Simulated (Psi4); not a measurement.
# U-r2SCAN/cc-pVDZ run of C3H6 (SMILES C[C]C)

Aim: the energy change on altering one bond length of C3H6 at U-r2SCAN/cc-pVDZ, from 2 runs. 

The results are computed with Psi4 1.11.

2 further runs of the same task are left out: 2 set aside as unsound or not needed.

**1. The system as given**

C3H6 has 9 atoms, charge 0, and is taken as a triplet. As SMILES, `C[C]C`. The shape is that of a GFN2-xTB optimisation.

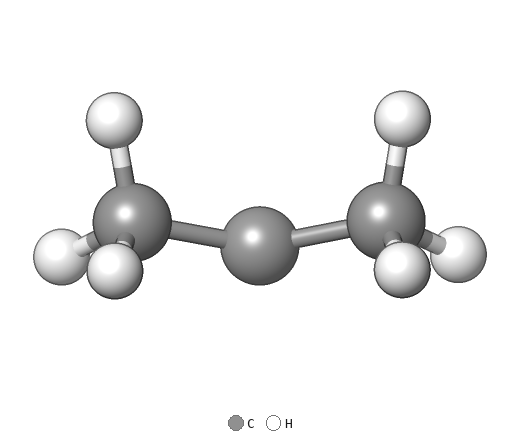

Viewed from a chosen angle; carbon grey, hydrogen white.

**2. Energy and gradient at U-r2SCAN/cc-pVDZ**

calc.inp reads:

```
memory 1600 mb

molecule {
  0 3
  C     -0.672380     0.760400    -0.868890
  C     -0.202360    -0.489230    -0.298260
  C      0.646640    -0.823110     0.830780
  H     -1.313920     0.570240    -1.731020
  H      0.160020     1.393530    -1.211720
  H     -1.258780     1.346350    -0.144990
  H      0.231850    -0.450390     1.779520
  H      0.751400    -1.905740     0.922400
  H      1.657520    -0.402040     0.722170
  symmetry c1
}

set globals {
  basis cc-pVDZ
  reference uks
  puream true
  e_convergence 1e-09
  d_convergence 1e-08
  scf_type pk
  dft_radial_points 99
  dft_spherical_points 590
  maxiter 200
}

E, wfn = gradient('r2scan', return_wfn=True)
oeprop(wfn, 'WIBERG_LOWDIN_INDICES', 'DIPOLE', 'MULLIKEN_CHARGES')
print_variables()
```

Started as:

```sh
$ psi4 -n 1 calc.inp calc.out
```

calc.out:

```text
[...]
  Running in c1 symmetry.
[...]
  Nuclear repulsion =   68.815289092169479
[...]
  Multiplicity = 3
[...]
  Nalpha       = 13
  Nbeta        = 11
[...]
    Number of basis functions: 72
[...]
   @UKS iter   1:  -117.39584681040833   -2.20201e-01   1.07200e-02 ADIIS/DIIS
[...]
   @UKS iter  13:  -117.73290805038920   -7.67386e-13   9.97435e-10 DIIS
[...]
   @S^2 Observed:                2.011561048E+00
[...]
  @UKS Final Energy:  -117.73290805038920
   => Energetics <=
    Nuclear Repulsion Energy =             68.8152890921694791
    One-Electron Energy =                -292.8841593408201902
    Two-Electron Energy =                 124.7600828249201186
    DFT Exchange-Correlation Energy =     -18.4241206266586026
    Empirical Dispersion Energy =           0.0000000000000000
    VV10 Nonlocal Energy =                  0.0000000000000000
    Total Energy =                       -117.7329080503891987
[...]
  -Total Gradient:
     Atom            X                  Y                   Z
    ------   -----------------  -----------------  -----------------
       1       -0.000467804504     0.000161839921    -0.000547451600
       2        0.003321973475     0.007394777134     0.004789849216
       3        0.000200758188    -0.000411797161     0.000248247638
       4        0.004856073383    -0.000607446873     0.006422156829
       5       -0.004158685671    -0.004981672517     0.002288315739
       6        0.003581784610    -0.004710481728    -0.003504583875
       7        0.001289355174    -0.001903241432    -0.006536695729
       8       -0.002000313450     0.007354497659    -0.002359081162
       9       -0.006575992150    -0.002183274353    -0.000732284272
[...]
 Multipole Moments:
 ------------------------------------------------------------------------------------
     Multipole            Electronic (a.u.)      Nuclear  (a.u.)        Total (a.u.)
 ------------------------------------------------------------------------------------
 L = 1.  Multiply by 2.5417464519 to convert [e a0] to [Debye]
 Dipole X            :         -0.4646869            0.5492440            0.0845571
 Dipole Y            :         -1.1244205            1.3290487            0.2046282
 Dipole Z            :         -0.6849249            0.8099521            0.1250272
 Magnitude           :                                                    0.2542723
[...]
  Mulliken Charges: (a.u.)
   Center  Symbol    Alpha    Beta     Spin     Total
       1     C     2.93916  3.07614 -0.13699 -0.01530
       2     C     4.07074  2.18480  1.88594 -0.25554
       3     C     2.93904  3.07609 -0.13704 -0.01513
       4     H     0.48696  0.45650  0.03047  0.05654
       5     H     0.51925  0.43750  0.08175  0.04325
       6     H     0.51931  0.43756  0.08175  0.04314
       7     H     0.51930  0.43751  0.08179  0.04319
       8     H     0.48695  0.45642  0.03053  0.05663
       9     H     0.51929  0.43748  0.08181  0.04323
   Total alpha = 13.00000, Total beta = 11.00000, Total charge = -0.00000
[...]
```

Run time: 92 s. Hardware: 1 thread of Intel Xeon Platinum 8259CL at 2.50GHz (Skylake/Cascade Lake), shared host; peak memory 1.1 GiB.

**3. The distorted shape, same level**

job.in reads:

```
memory 1.6 GB

molecule {
  0 3
  C
  C 1 1.451934
  C 2 1.451554 1 133.86799
  H 1 1.091331 2 110.53655 3 -179.54518
  H 1 1.10058 4 107.38366 2 122.29779
  H 1 1.100561 4 107.40753 5 115.42666
  H 3 1.10049 2 111.85156 1 60.192
  H 3 1.419 7 107.44158 2 -121.38327
  H 3 1.100443 7 107.56161 8 -115.39524
  symmetry c1
  no_reorient
  no_com
}

set globals {
  basis cc-pVDZ
  reference uks
  puream true
  e_convergence 1e-09
  d_convergence 1e-08
  scf_type pk
  dft_radial_points 99
  dft_spherical_points 590
  maxiter 200
}

e = gradient('r2scan')
```

Started as:

```sh
$ psi4 -n 1 job.in job.out
```

job.out, shortened:

```text
[...]
  Running in c1 symmetry.
[...]
  Nuclear repulsion =   67.806735592203395
[...]
  Multiplicity = 3
[...]
  Nalpha       = 13
  Nbeta        = 11
[...]
    Number of basis functions: 72
[...]
   @UKS iter   1:  -117.34208079752885   -2.56535e-01   1.07406e-02 DIIS/ADIIS
[...]
   @UKS iter  14:  -117.69919851094159   -4.29168e-12   6.69170e-09 DIIS
[...]
   @S^2 Observed:                2.013817068E+00
[...]
  @UKS Final Energy:  -117.69919851094159
   => Energetics <=
    Nuclear Repulsion Energy =             67.8067355922033954
    One-Electron Energy =                -290.8562372200188975
    Two-Electron Energy =                 123.6786068336316191
    DFT Exchange-Correlation Energy =     -18.3283037167576808
    Empirical Dispersion Energy =           0.0000000000000000
    VV10 Nonlocal Energy =                  0.0000000000000000
    Total Energy =                       -117.6991985109415850
[...]
 Multipole Moments:
 ------------------------------------------------------------------------------------
     Multipole            Electronic (a.u.)      Nuclear  (a.u.)        Total (a.u.)
 ------------------------------------------------------------------------------------
 L = 1.  Multiply by 2.5417464519 to convert [e a0] to [Debye]
 Dipole X            :         -0.0011930            0.0011317           -0.0000613
 Dipole Y            :          1.1639698           -1.4136392           -0.2496694
 Dipole Z            :          0.1782157           -0.4065389           -0.2283232
 Magnitude           :                                                    0.3383287
[...]
  -Total Gradient:
     Atom            X                  Y                   Z
    ------   -----------------  -----------------  -----------------
       1        0.000031437821     0.000739917305     0.000006726634
       2       -0.000030250306    -0.005237655672    -0.012533614743
       3       -0.000230539558    -0.034814665223    -0.063438620033
       4       -0.000062337218    -0.006703367916     0.004454900276
       5        0.004764100066     0.002905810372     0.003761479980
       6       -0.004732340432     0.002956052882     0.003766416580
       7       -0.005735171747     0.002442128163    -0.006034444911
       8        0.000255012284     0.035165014036     0.076091669447
       9        0.005739828500     0.002430688531    -0.006076642340
[...]
```

Wall time 97 s (1 thread of Intel Xeon Platinum 8259CL at 2.50GHz (Skylake/Cascade Lake), shared host); peak memory 1.1 GiB.

**4. Summary of results**

At U-r2SCAN/cc-pVDZ:

| quantity | value |
| --- | --- |
| first shape: total energy | -117.73291 Eh |
| first shape: dipole moment | 0.65 D |
| first shape: HOMO energy (highest over α and β) | -4.23 eV |
| first shape: LUMO energy (lowest over α and β) | -1.24 eV |
| first shape: ⟨S²⟩ | 2.012 |
| first shape: largest force on an atom | 0.484 eV/Å |
| distorted shape: total energy | -117.69920 Eh |
| distorted shape: dipole moment | 0.86 D |
| distorted shape: HOMO energy (highest over α and β) | -4.30 eV |
| distorted shape: LUMO energy (lowest over α and β) | -1.47 eV |
| distorted shape: ⟨S²⟩ | 2.014 |
| distorted shape: largest force on an atom | 4.310 eV/Å |
| energy change with the C3–H8 bond stretched from 1.092 to 1.419 Å | 0.917 eV |

With the C3–H8 bond stretched from 1.092 to 1.419 Å the energy rises by 0.92 eV (21.2 kcal/mol). The first shape isn't relaxed at this level, so the change isn't measured from a minimum. The largest force (first shape) is 0.48 eV/Å: the shape isn't a stationary point for this species at this level.
